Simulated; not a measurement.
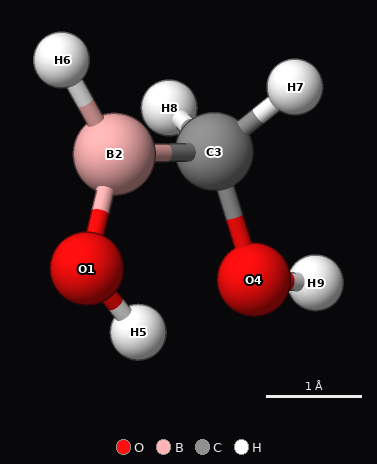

The structure as given in the input (ball-and-stick view, seen at a tilt; atoms are numbered from 1 in the order of the input). Bond lengths as drawn: B–C 1.59 Å, B–H 1.22 Å, B–O 1.35 Å, C–H 1.12 Å, C–O 1.43 Å and H–O 0.97 to 0.99 Å.

## Run report: CH5BO2, nudged elastic band

- system: CH5BO2
- method: RKS PBE/def2-SVP

It belongs to a series of runs on one base structure; here: band between the two ends. Figures and captions count atoms from 1; the log counts them from 0 in places.

The program's output:
```
Engine: dft, aarch64-unknown-linux-gnu
Functional definition: PBE
  parameter kappa = 0.804
  parameter beta = 0.06672455060314922
  exchange = pbe_x(kappa = kappa, mu = beta*pi^2/3)
  correlation = pbe_c(beta = beta)
888 factors; their error is unknown
mean field evaluation 1: about -5870.2253 eV, gradient 6.4e1 eV
mean field evaluation 2: about -5850.7756 eV, gradient 1.2e2 eV
mean field evaluation 4: about -5878.3190 eV, gradient 6.2e0 eV
mean field evaluation 8: about -5878.3987 eV, gradient 1.8e-1 eV
mean field evaluation 16: about -5878.3680 eV, gradient 2.8e-5 eV
mean field -5878.36798294 eV, -216.0260388721 hartree, gradient 2.8e-5 eV, S^2 0.000000; 0 other end points of the search recorded, 0 dependent functions left out
the calculation of the forces begins
reference -5878.36801332 eV, -216.0260399885 hartree; 16, 16 occupied and 65, 65 virtual orbitals, 888 factors
888 factors; their error is unknown
mean field evaluation 32: about -5875.9559 eV, gradient 2.6e-4 eV
mean field -5875.95587073 eV, -215.9373953834 hartree, gradient 6.0e-5 eV, S^2 0.000000; 0 other end points of the search recorded, 0 dependent functions left out
[... from here on the field's lines of each further geometry are left out, up to the last ...]
NEB iter   1: max|band force component| = 2.852e1 eV/Å  barrier→ = 7.8256 eV  barrier← = 5.4135 eV  Δτ_max = 0.1957 Å  (185 SCF iters)
NEB iter   2: max|band force component| = 2.638e0 eV/Å  barrier→ = 4.1017 eV  barrier← = 1.6896 eV  Δτ_max = 0.1984 Å  (171 SCF iters)
NEB iter   3: max|band force component| = 1.983e0 eV/Å  barrier→ = 3.8219 eV  barrier← = 1.4098 eV  Δτ_max = 0.1127 Å  (159 SCF iters)
NEB iter   4: max|band force component| = 1.221e0 eV/Å  barrier→ = 3.5651 eV  barrier← = 1.1530 eV  Δτ_max = 0.1990 Å  (156 SCF iters)
NEB iter   5: max|band force component| = 9.486e-1 eV/Å  barrier→ = 3.4259 eV  barrier← = 1.0138 eV  Δτ_max = 0.1090 Å  (150 SCF iters)
NEB iter   6: max|band force component| = 6.310e-1 eV/Å  barrier→ = 3.3334 eV  barrier← = 0.9212 eV  Δτ_max = 0.0903 Å  (144 SCF iters)
NEB iter   7: max|band force component| = 4.878e-1 eV/Å  barrier→ = 3.2695 eV  barrier← = 0.8573 eV  CI = image 4  Δτ_max = 0.1978 Å  (146 SCF iters)
NEB iter   8: max|band force component| = 1.116e0 eV/Å  barrier→ = 3.4480 eV  barrier← = 1.0359 eV  CI = image 4  Δτ_max = 0.0997 Å  (146 SCF iters)
NEB iter   9: max|band force component| = 1.056e0 eV/Å  barrier→ = 3.3918 eV  barrier← = 0.9797 eV  CI = image 4  Δτ_max = 0.1000 Å  (144 SCF iters)
NEB iter  10: max|band force component| = 6.474e-1 eV/Å  barrier→ = 3.3554 eV  barrier← = 0.9433 eV  CI = image 4  Δτ_max = 0.1992 Å  (144 SCF iters)
NEB iter  11: max|band force component| = 5.535e-1 eV/Å  barrier→ = 3.2818 eV  barrier← = 0.8697 eV  CI = image 4  Δτ_max = 0.0995 Å  (159 SCF iters)
NEB iter  12: max|band force component| = 3.779e-1 eV/Å  barrier→ = 3.2536 eV  barrier← = 0.8415 eV  CI = image 4  Δτ_max = 0.0999 Å  (141 SCF iters)
NEB iter  13: max|band force component| = 5.004e-1 eV/Å  barrier→ = 3.2489 eV  barrier← = 0.8368 eV  CI = image 4  Δτ_max = 0.0997 Å  (148 SCF iters)
NEB iter  14: max|band force component| = 2.805e-1 eV/Å  barrier→ = 3.2444 eV  barrier← = 0.8323 eV  CI = image 4  Δτ_max = 0.1923 Å  (145 SCF iters)
NEB iter  15: max|band force component| = 2.120e0 eV/Å  barrier→ = 3.4025 eV  barrier← = 0.9904 eV  CI = image 3  Δτ_max = 0.0994 Å  (154 SCF iters)
NEB iter  16: max|band force component| = 3.098e0 eV/Å  barrier→ = 3.4324 eV  barrier← = 1.0203 eV  CI = image 3  Δτ_max = 0.0501 Å  (144 SCF iters)
NEB iter  17: max|band force component| = 1.830e0 eV/Å  barrier→ = 3.3513 eV  barrier← = 0.9391 eV  CI = image 3  Δτ_max = 0.1007 Å  (145 SCF iters)
NEB iter  18: max|band force component| = 1.219e0 eV/Å  barrier→ = 3.3179 eV  barrier← = 0.9058 eV  CI = image 4  Δτ_max = 0.1421 Å  (144 SCF iters)
NEB iter  19: max|band force component| = 6.221e-1 eV/Å  barrier→ = 3.3072 eV  barrier← = 0.8951 eV  CI = image 4  Δτ_max = 0.1970 Å  (150 SCF iters)
NEB iter  20: max|band force component| = 3.967e-1 eV/Å  barrier→ = 3.2353 eV  barrier← = 0.8232 eV  CI = image 3  Δτ_max = 0.1949 Å  (146 SCF iters)
NEB iter  21: max|band force component| = 4.070e-1 eV/Å  barrier→ = 3.2549 eV  barrier← = 0.8428 eV  CI = image 4  Δτ_max = 0.0718 Å  (157 SCF iters)
NEB iter  22: max|band force component| = 1.745e-1 eV/Å  barrier→ = 3.2445 eV  barrier← = 0.8324 eV  CI = image 4  Δτ_max = 0.0982 Å  (145 SCF iters)
NEB iter  23: max|band force component| = 5.506e-1 eV/Å  barrier→ = 3.2412 eV  barrier← = 0.8291 eV  CI = image 4  Δτ_max = 0.0501 Å  (150 SCF iters)
NEB iter  24: max|band force component| = 9.810e-1 eV/Å  barrier→ = 3.2431 eV  barrier← = 0.8310 eV  CI = image 4  Δτ_max = 0.0250 Å  (146 SCF iters)
NEB iter  25: max|band force component| = 1.617e-1 eV/Å  barrier→ = 3.2398 eV  barrier← = 0.8277 eV  CI = image 4  Δτ_max = 0.0204 Å  (151 SCF iters)
NEB iter  26: max|band force component| = 6.664e-2 eV/Å  barrier→ = 3.2380 eV  barrier← = 0.8259 eV  CI = image 4  Δτ_max = 0.0366 Å  (148 SCF iters)
NEB iter  27: max|band force component| = 5.981e-2 eV/Å  barrier→ = 3.2363 eV  barrier← = 0.8242 eV  CI = image 4  Δτ_max = 0.0212 Å  (147 SCF iters)
NEB iter  28: max|band force component| = 1.225e-1 eV/Å  barrier→ = 3.2357 eV  barrier← = 0.8236 eV  CI = image 4  Δτ_max = 0.0106 Å  (143 SCF iters)
the calculation of the forces begins
reference -5875.38938766 eV, -215.9165775146 hartree; 16, 16 occupied and 65, 65 virtual orbitals, 888 factors
888 factors; their error is unknown
mean field -5875.13255499 eV, -215.9071390880 hartree, gradient 2.2e-5 eV, S^2 0.000000; 1 other end points of the search recorded, 0 dependent functions left out
the calculation of the forces begins
reference -5875.13258614 eV, -215.9071402327 hartree; 16, 16 occupied and 65, 65 virtual orbitals, 888 factors
NEB iter  29: max|band force component| = 4.531e-2 eV/Å  barrier→ = 3.2354 eV  barrier← = 0.8233 eV  CI = image 4  Δτ_max = 0.0000 Å  (284 SCF iters)
```

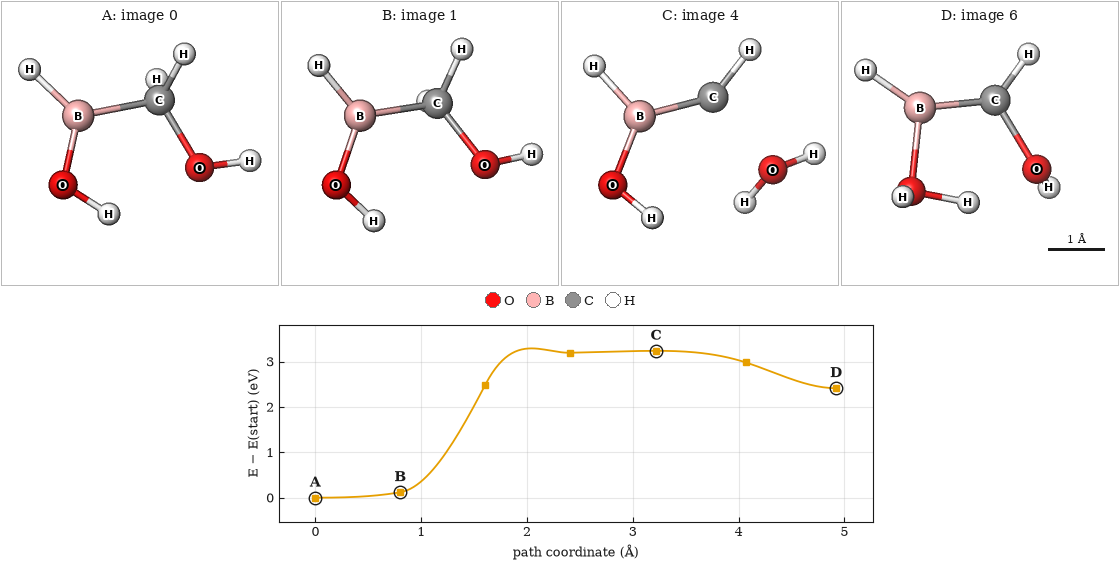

Images of the last band (counted from 0; ball-and-stick, seen at a tilt) above the energy along the path; the line is a cubic interpolation that uses the forces. The highest image is number 4, 3.235 eV above the start and 0.823 eV above the end (the climbing image); the end lies 2.412 eV above the start. The path is 4.92 Å long. The band converged in 29 iterations.

```
Total energy: -5875.13258614 eV, -215.9071402327 hartree
Atom 0 at    -1.299173     1.311279    -0.450185 Å, force     0.005093    -0.007470     0.020361 eV/Å
Atom 1 at    -0.024904     1.186119     0.124024 Å, force    -0.018911     0.014606    -0.021600 eV/Å
Atom 2 at     0.783778    -0.028395     0.333619 Å, force     0.019078    -0.004196     0.005417 eV/Å
Atom 3 at    -0.078032    -1.446081    -0.059390 Å, force    -0.001079    -0.008378    -0.002497 eV/Å
Atom 4 at    -1.815773     0.490191    -0.375606 Å, force     0.002593     0.005944    -0.006479 eV/Å
Atom 5 at     0.556992     2.234397     0.382284 Å, force     0.002429    -0.000095     0.003471 eV/Å
Atom 6 at     1.459382    -0.377973     1.126473 Å, force    -0.003380     0.003040     0.005173 eV/Å
Atom 7 at    -0.199094    -1.232753    -1.010132 Å, force    -0.000395    -0.008779    -0.001621 eV/Å
Atom 8 at     0.616824    -2.136783    -0.071086 Å, force    -0.005429     0.005328    -0.002226 eV/Å
Dipole moment:    -0.045922    -1.316194    -0.221646 e Å
this run last wrote the band of iteration 29 to [file]
```

The last band as extended XYZ (Å, eV, eV/Å):
```
9
Properties=species:S:1:pos:R:3:forces:R:3 image=0 energy=-5878.36798
O    -1.4554    1.1073   -0.0805    0.0018  -0.0115   0.0007
B    -0.1048    1.1050    0.0032   -0.0055   0.0054  -0.0009
C     0.6238   -0.3060    0.0360    0.0116   0.0065   0.0010
O    -0.3977   -1.3015   -0.0353   -0.0118   0.0007  -0.0010
H    -1.7420    0.1630   -0.1062    0.0054   0.0051   0.0000
H     0.4812    2.1721    0.0488   -0.0013   0.0060   0.0000
H     1.2419   -0.3838    0.9667   -0.0006  -0.0044  -0.0007
H     1.3513   -0.3685   -0.8132   -0.0014  -0.0044   0.0009
H     0.0018   -2.1876   -0.0195    0.0018  -0.0035   0.0002
9
Properties=species:S:1:pos:R:3:forces:R:3 image=1 energy=-5878.24813
O    -1.4356    1.1901   -0.2316   -0.0107  -0.0680   0.0381
B    -0.1224    1.0922    0.0900    0.0028  -0.0496  -0.0366
C     0.6080   -0.3240    0.0241   -0.0579  -0.0891  -0.0152
O    -0.3496   -1.3708    0.2130   -0.0728   0.0647   0.1425
H    -1.7892    0.3008   -0.4447    0.0029  -0.0819   0.0655
H     0.4348    2.1315    0.4093    0.0478  -0.0522  -0.1162
H     1.4511   -0.3663    0.7585   -0.0377  -0.0263  -0.0392
H     1.0603   -0.4429   -0.9944    0.2848   0.3219   0.0040
H     0.1427   -2.2105    0.1758   -0.1591  -0.0196  -0.0430
9
Properties=species:S:1:pos:R:3:forces:R:3 image=2 energy=-5875.87614
O    -1.4116    1.2982   -0.2744    0.0970  -0.1614   0.3089
B    -0.1153    1.1664    0.1417    0.1412  -0.2645  -0.4412
C     0.6862   -0.1998    0.0337   -0.2747  -1.4199  -1.6259
O    -0.2477   -1.4627    0.0239   -1.5188  -0.6074   1.6113
H    -1.8051    0.4330   -0.5004    0.0330  -0.0655  -0.0808
H     0.3971    2.2113    0.5470    0.0570  -0.2970  -0.1550
H     1.5219   -0.3321    0.7832   -0.3743  -0.0588  -0.6740
H     0.6091   -0.9337   -1.0079    1.8731   3.1184   0.9368
H     0.3653   -2.1807    0.2532   -0.0334  -0.2439   0.1200
9
Properties=species:S:1:pos:R:3:forces:R:3 image=3 energy=-5875.17459
O    -1.4019    1.3481   -0.3276   -0.0099   0.0050   0.0357
B    -0.1082    1.2170    0.1892    0.0055  -0.0034  -0.0355
C     0.7329    0.0143    0.2862   -0.0172   0.0221   0.0077
O    -0.0352   -1.3688   -0.2111    0.0034   0.0136  -0.0070
H    -1.8060    0.4755   -0.4753   -0.0060   0.0096  -0.0096
H     0.4421    2.2580    0.5338   -0.0089   0.0009   0.0285
H     1.5846   -0.3431    0.8782    0.0145  -0.0113  -0.0467
H     0.2643   -1.4553   -1.1373    0.0633  -0.0295  -0.0202
H     0.3274   -2.1455    0.2639   -0.0446  -0.0071   0.0472
9
Properties=species:S:1:pos:R:3:forces:R:3 image=4 energy=-5875.13256
O    -1.2992    1.3113   -0.4502    0.0051  -0.0075   0.0204
B    -0.0249    1.1861    0.1240   -0.0189   0.0146  -0.0216
C     0.7838   -0.0284    0.3336    0.0191  -0.0042   0.0054
O    -0.0780   -1.4461   -0.0594   -0.0011  -0.0084  -0.0025
H    -1.8158    0.4902   -0.3756    0.0026   0.0059  -0.0065
H     0.5570    2.2344    0.3823    0.0024  -0.0001   0.0035
H     1.4594   -0.3780    1.1265   -0.0034   0.0030   0.0052
H    -0.1991   -1.2328   -1.0101   -0.0004  -0.0088  -0.0016
H     0.6168   -2.1368   -0.0711   -0.0054   0.0053  -0.0022
9
Properties=species:S:1:pos:R:3:forces:R:3 image=5 energy=-5875.38936
O    -1.1077    0.9049   -0.7405    0.1443  -0.4417  -0.3185
B     0.0876    1.1060    0.0687    0.0862  -0.0782  -0.0288
C     0.7863   -0.1051    0.4722   -0.0041  -0.0445   0.1693
O    -0.0443   -1.3779    0.0250    0.0873   0.0477   0.0398
H    -1.8835    0.7365   -0.1806   -0.0696   0.1860   0.1173
H     0.5297    2.2251    0.2903   -0.1262   0.0054  -0.0084
H     1.5833   -0.4660    1.1268    0.0774  -0.0605   0.0652
H    -0.5128   -0.9477   -0.7624   -0.2229   0.3044   0.2003
H     0.5613   -2.0757   -0.2995    0.0276   0.0814  -0.2363
9
Properties=species:S:1:pos:R:3:forces:R:3 image=6 energy=-5875.95587
O    -1.0355    0.5515   -0.7505   -0.0035  -0.0053  -0.0007
B     0.2228    0.9907    0.0800   -0.0033   0.0178  -0.0193
C     0.8329   -0.2388    0.5322    0.0089   0.0026   0.0048
O     0.0374   -1.4146    0.1583   -0.0011  -0.0119   0.0031
H    -1.8589    0.8430   -0.3127    0.0017  -0.0005  -0.0019
H     0.4048    2.1829    0.1554    0.0004  -0.0055   0.0128
H     1.7145   -0.4828    1.1413   -0.0049  -0.0010  -0.0031
H    -0.8719   -0.4895   -0.5204    0.0013   0.0092   0.0044
H     0.5537   -1.9424   -0.4835    0.0005  -0.0054  -0.0001
```

This output came from the following input.

Input file:
```yaml
crystal:
  periodic: [false, false, false]
  atoms:
    - { symbol: O, position_ang: [-1.455448, 1.107288, -0.080457] }
    - { symbol: B, position_ang: [-0.104848, 1.105036, 0.00325] }
    - { symbol: C, position_ang: [0.623755, -0.306029, 0.036011] }
    - { symbol: O, position_ang: [-0.397711, -1.301491, -0.035323] }
    - { symbol: H, position_ang: [-1.74204, 0.162975, -0.106243] }
    - { symbol: H, position_ang: [0.481239, 2.172098, 0.048776] }
    - { symbol: H, position_ang: [1.241906, -0.383841, 0.966738] }
    - { symbol: H, position_ang: [1.351339, -0.368453, -0.813221] }
    - { symbol: H, position_ang: [0.001808, -2.187581, -0.019531] }
basis:
  gaussian: { orbitals: def2-SVP }
hamiltonian:
  xc: pbe
neb:
  order_check: false
  images: 5
  f_tol: 0.05
  max_iterations: 60
  final_atoms:
    - { symbol: O, position_ang: [-1.03546454, 0.55151426, -0.75051172] }
    - { symbol: B, position_ang: [0.2228069, 0.9906895, 0.07995429] }
    - { symbol: C, position_ang: [0.83291673, -0.23880277, 0.53219367] }
    - { symbol: O, position_ang: [0.03740086, -1.41458663, 0.15825893] }
    - { symbol: H, position_ang: [-1.85886557, 0.84305021, -0.31267296] }
    - { symbol: H, position_ang: [0.4048468, 2.18287338, 0.15540162] }
    - { symbol: H, position_ang: [1.7145225, -0.48279281, 1.14127233] }
    - { symbol: H, position_ang: [-0.8719108, -0.48954941, -0.52040014] }
    - { symbol: H, position_ang: [0.55374713, -1.94239372, -0.48349601] }
  initial_path:
    images:
      - { positions_ang: [[-1.455448, 1.107288, -0.080457], [-0.104848, 1.105036, 0.00325], [0.623755, -0.306029, 0.036011], [-0.397711, -1.301491, -0.035323], [-1.74204, 0.162975, -0.106243], [0.481239, 2.172098, 0.048776], [1.241906, -0.383841, 0.966738], [1.351339, -0.368453, -0.813221], [0.001808, -2.187581, -0.019531]] }
      - { positions_ang: [[-1.40650591, 1.11445277, -0.1291499], [-0.07566869, 1.11467976, 0.02014865], [0.67412194, -0.29007463, 0.08079285], [-0.3119858, -1.31187427, -0.04597825], [-1.71808147, 0.18964975, -0.18434122], [0.49357157, 2.16918651, 0.1029256], [1.23779347, -0.37900479, 1.03260869], [0.99523429, -0.42607311, -0.8640764], [0.11152058, -2.18094001, -0.01293003]] }
      - { positions_ang: [[-1.35756381, 1.12161755, -0.1778428], [-0.04648937, 1.12432353, 0.03704731], [0.72448888, -0.27412025, 0.12557469], [-0.22626059, -1.32225753, -0.05663349], [-1.69412294, 0.21632449, -0.26243945], [0.50590415, 2.16627501, 0.15707521], [1.23368094, -0.37416857, 1.09847938], [0.63912958, -0.48369321, -0.9149318], [0.22123316, -2.17429901, -0.00632905]] }
      - { positions_ang: [[-1.30862172, 1.12878232, -0.2265357], [-0.01731006, 1.13396729, 0.05394596], [0.77485583, -0.25816588, 0.17035654], [-0.14053539, -1.3326408, -0.06728874], [-1.67016442, 0.24299924, -0.34053767], [0.51823672, 2.16336352, 0.21122481], [1.22956841, -0.36933236, 1.16435008], [0.28302487, -0.54131332, -0.9657872], [0.33094575, -2.16765802, 0.00027192]] }
      - { positions_ang: [[-1.21756932, 0.93635964, -0.40119437], [0.06272893, 1.08620803, 0.06261541], [0.79420946, -0.25171151, 0.29096892], [-0.08122331, -1.35995608, 0.00789382], [-1.7330648, 0.44301623, -0.33124943], [0.48044008, 2.1698668, 0.19261708], [1.39121977, -0.40715251, 1.15665749], [-0.10195368, -0.52405868, -0.81732485], [0.40521287, -2.09256992, -0.16098406]] }
      - { positions_ang: [[-1.12651693, 0.74393695, -0.57585305], [0.14276792, 1.03844876, 0.07128485], [0.81356309, -0.24525714, 0.41158129], [-0.02191122, -1.38727135, 0.08307637], [-1.79596519, 0.64303322, -0.3219612], [0.44264344, 2.17637009, 0.17400935], [1.55287113, -0.44497266, 1.14896491], [-0.48693224, -0.50680405, -0.6688625], [0.47948, -2.01748182, -0.32224003]] }
      - { positions_ang: [[-1.03546454, 0.55151426, -0.75051172], [0.2228069, 0.9906895, 0.07995429], [0.83291673, -0.23880277, 0.53219367], [0.03740086, -1.41458663, 0.15825893], [-1.85886557, 0.84305021, -0.31267296], [0.4048468, 2.18287338, 0.15540162], [1.7145225, -0.48279281, 1.14127233], [-0.8719108, -0.48954941, -0.52040014], [0.55374713, -1.94239372, -0.48349601]] }
```

Launch command:
```bash
dft run input.yaml --threads 1 --pin off --max-ram 2048MiB --backend cpu --events-out ev --progress --plain --runs-dir out
```

Key numbers:

| quantity | value |
| --- | --- |
| outcome | converged |
| highest image above the start | 3.235 eV |
| highest image above the end | 0.823 eV |
| hardware | 1 thread of Arm Neoverse V2, 24 GiB of memory available, shared host |
| wall time | 3.9 min |
| peak memory | 0.14 GiB |

Whether the highest image is a saddle point, and of what order, was not checked.
